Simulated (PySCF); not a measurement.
**Run report: C5H12Si, NMR shielding calculation**

C5H12Si, computed with GIAO PBE0/pcSseg-1 NMR shielding, non-relativistic, gas phase (PySCF 2.14.0).

The geometry comes from this level: PBE0-D3(BJ)/def2-SVP. It belongs to a series of runs on one base structure; here: constitutional isomer. Figures and captions count atoms from 1; the log counts them from 0 in places.

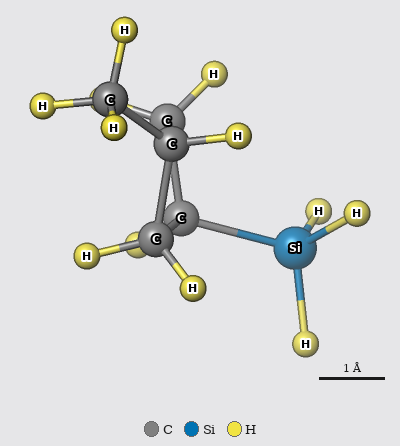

The input geometry (ball-and-stick view, seen at a tilt). Bond lengths as drawn: C–C 1.51 to 1.55 Å, C–H 1.10 Å, C–Si 1.88 Å and H–Si 1.50 Å.

Key numbers

| quantity | value |
| --- | --- |
| outcome | converged |
| total energy | −486.812858 hartree |
| HOMO | −8.09 eV |
| LUMO | 0.95 eV |
| dipole moment | 0.97 D |
| isotropic shielding, C | 151.2 to 174.4 ppm |
| isotropic shielding, Si | 412.0 ppm |
| isotropic shielding, H | 27.3 to 30.5 ppm |
| hardware | 1 CPU thread, shared host |
| wall time | 30 s |
| peak memory | 0.81 GiB |

Input
```
{"job": {"kind": "nmr", "xc": "PBE0", "basis": "pcSseg-1"}, "charge": 0, "multiplicity": 1}
C     -2.591202    -0.157011     0.189813
C     -1.092395    -0.267727     0.026273
C     -0.398985     0.550021    -1.083287
C      0.762999     0.848569    -0.101167
Si     2.285443    -0.236798    -0.328659
C     -0.172332     0.418166     1.057934
H     -3.121070    -0.573861    -0.681616
H     -2.939296    -0.700401     1.082945
H     -2.899370     0.895973     0.296904
H     -0.806140    -1.328788    -0.069232
H     -0.967745     1.463744    -1.322534
H     -0.170632     0.034941    -2.030888
H      1.097161     1.898934    -0.071946
H      1.890703    -1.681054    -0.376193
H      3.242696    -0.050339     0.806754
H      2.988738     0.097570    -1.606972
H      0.242085    -0.205624     1.866954
H     -0.666433     1.288310     1.520650
```

The first line tells a small driver script what to run in PySCF; the rest is the geometry in Å.

Launch command:
```bash
OMP_NUM_THREADS=1 python <driver script> task.json out
```

The program's output
```
coarse grid: 14496 points
cycle   1  E = -486.7362153930  dE =  3.729e-01  |g| = 3.707e-01  |ddm| = 3.623e+00
cycle   2  E = -486.7206805457  dE =  1.553e-02  |g| = 4.516e-01  |ddm| = 7.709e-01
cycle   3  E = -486.7744307878  dE = -5.375e-02  |g| = 4.367e-02  |ddm| = 4.661e-01
cycle   4  E = -486.7747763643  dE = -3.456e-04  |g| = 1.992e-02  |ddm| = 5.538e-02
cycle   5  E = -486.7748675424  dE = -9.118e-05  |g| = 4.172e-03  |ddm| = 1.866e-02
cycle   6  E = -486.7748714755  dE = -3.933e-06  |g| = 8.177e-04  |ddm| = 4.459e-03
final grid: 132432 points
cycle   7  E = -486.8128403508  dE = -3.032e-05  |g| = 8.197e-03  |ddm| = 2.969e-02
cycle   8  E = -486.8128281604  dE =  1.219e-05  |g| = 1.073e-02  |ddm| = 1.772e-02
cycle   9  E = -486.8128581083  dE = -2.995e-05  |g| = 5.948e-04  |ddm| = 1.033e-02
cycle  10  E = -486.8128581806  dE = -7.236e-08  |g| = 1.872e-04  |ddm| = 6.359e-04
cycle  11  E = -486.8128581888  dE = -8.206e-09  |g| = 3.747e-05  |ddm| = 1.806e-04
cycle  12  E = -486.8128581891  dE = -3.100e-10  |g| = 1.461e-05  |ddm| = 5.896e-05
```

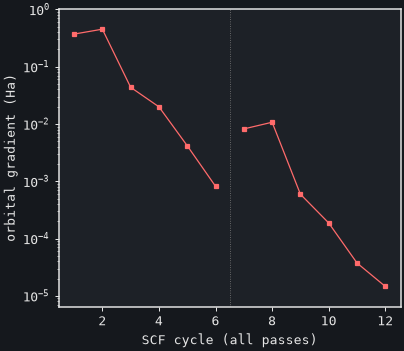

Convergence of the self-consistent field: orbital gradient against the SCF cycle. The dotted line marks the change from a coarse to the final integration grid. The first 6 cycles use a coarse grid, the final grid takes over at cycle 7, and the field converges after 12 cycles in all.

```
converged SCF energy = -486.8128581891

GIAO shielding tensors (ppm)
atom      isotropic    diamagn.    paramagn.     s11        s22        s33       span
  0 C      161.216     243.773     -82.558    145.100    153.401    185.146     40.046
  1 C      154.379     249.704     -95.324    137.672    160.629    164.838     27.166
  2 C      151.277     249.474     -98.198    139.857    141.037    172.936     33.079
  3 C      174.357     253.167     -78.810    158.782    177.129    187.159     28.377
  4 Si     411.993     879.681    -467.688    377.777    389.441    468.761     90.984
  5 C      151.227     248.981     -97.754    139.924    140.871    172.887     32.962
  6 H       30.126      27.841       2.285     25.824     27.508     37.047     11.222
  7 H       30.115      27.926       2.189     25.793     27.492     37.062     11.269
  8 H       30.462      29.119       1.343     26.628     29.338     35.421      8.793
  9 H       28.909      32.553      -3.644     24.234     30.425     32.067      7.833
 10 H       29.427      31.927      -2.500     26.632     28.050     33.600      6.968
 11 H       29.489      31.546      -2.057     25.513     27.819     35.135      9.622
 12 H       29.831      31.444      -1.614     24.899     28.226     36.367     11.469
 13 H       27.270      29.142      -1.872     23.747     26.717     31.345      7.598
 14 H       27.400      28.547      -1.147     24.087     25.192     32.921      8.834
 15 H       27.399      28.519      -1.120     24.086     25.191     32.919      8.833
 16 H       29.485      31.609      -2.123     25.512     27.817     35.127      9.614
 17 H       29.429      31.949      -2.520     26.633     28.041     33.613      6.979
```

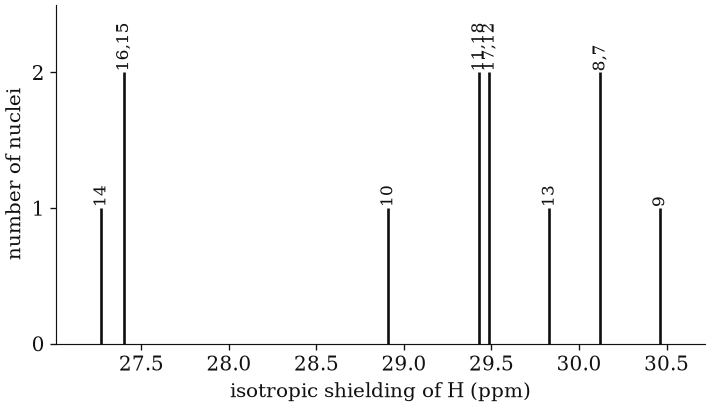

Isotropic shieldings of the hydrogen nuclei in this fixed geometry, labelled by atom number; shielding grows to the right, so chemical shift grows to the left. The least shielded is H14 (27.3 ppm), the most shielded H9 (30.5 ppm).

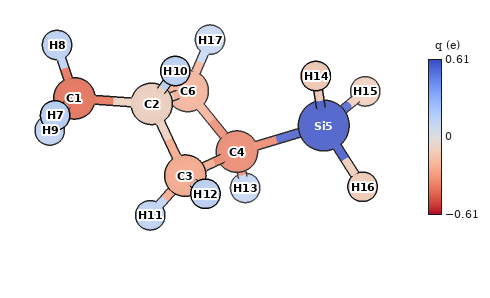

IAO charges, as the colour of each atom (ball-and-stick view, seen at a tilt; atoms are numbered from 1 in the order of the input). By element: C −0.41 to −0.09, Si +0.58 and H −0.12 to +0.14 e.

Hardware: one thread of Arm Neoverse V1. The machine was shared with other jobs.
